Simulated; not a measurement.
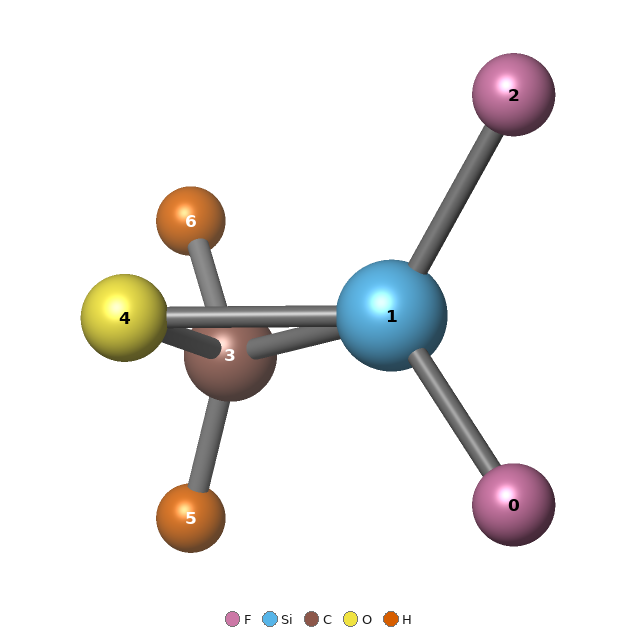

The structure as it stands in the input. Atoms are numbered from 0, in the order of the input.

Input:

```yaml
crystal:
  periodic: [false, false, false]
  atoms:
    - {symbol: F, position_ang: [0.724113, -1.240907, 1.605406]}
    - {symbol: Si, position_ang: [0.126651, -0.777322, 0.227888]}
    - {symbol: F, position_ang: [-0.553653, -2.048626, -0.396931]}
    - {symbol: C, position_ang: [-0.267961, 0.899958, -0.196891]}
    - {symbol: O, position_ang: [0.995020, 0.198920, -0.720056]}
    - {symbol: H, position_ang: [-0.018707, 1.742526, 0.442694]}
    - {symbol: H, position_ang: [-0.944264, 1.157450, -1.007710]}
basis:
  gaussian: {orbitals: def2-SVP}
hamiltonian: {xc: {name: BLYP}}
md: {timestep: 0.5 fs, n_steps: 30, ensemble: nvt_langevin, temperature: 300, initial_velocities: maxwell_boltzmann, friction: 0.01, seed: 371}
```

Command:

```sh
dft run in.yaml --threads 2 --pin off --events-out ev --progress --plain --max-ram 4352MiB
```

What the program printed (its end):

```
mean field -16419.74560409 eV, -603.4145212471 hartree, gradient 8.8e-6 eV, S^2 0.000000; 1 other end points of the search recorded, 0 dependent functions left out
the calculation of the forces begins
reference -16419.74586070 eV, -603.4145306772 hartree; 24, 24 occupied and 60, 60 virtual orbitals, 909 factors
md step    30: t =    15.00 fs  T =   254.2 K  F+E_penalty+E_count = -16419.74560409 eV  E_kin = 0.230041 eV  (29 SCF iters)
Total energy: -16419.74586070 eV, -603.4145306772 hartree
Atom 0 at     0.723178    -1.201158     1.681100 Å, force    -0.044031     0.046540    -0.209436 eV/Å
Atom 1 at     0.112030    -0.749648     0.247110 Å, force    -0.057501    -0.640609    -1.125505 eV/Å
Atom 2 at    -0.669299    -2.102257    -0.360692 Å, force     0.878405     1.292832     0.579143 eV/Å
Atom 3 at    -0.249998     0.927277    -0.317115 Å, force    -0.076200     0.669880     0.816180 eV/Å
Atom 4 at     1.060845     0.231568    -0.791436 Å, force    -0.850794    -0.776648     0.656957 eV/Å
Atom 5 at    -0.057528     1.839203     0.336205 Å, force    -0.128418    -0.684432    -0.641818 eV/Å
Atom 6 at    -1.012393     1.096867    -1.106410 Å, force     0.278540     0.092437    -0.075521 eV/Å
Dipole moment:    -0.283302     0.235320     0.120585 e Å
```

The run converged.

The run behind this (7 atoms in its input) took 35 s of wall time on 2 threads of Arm Neoverse V2. The host was shared with other jobs. The program was a development build.
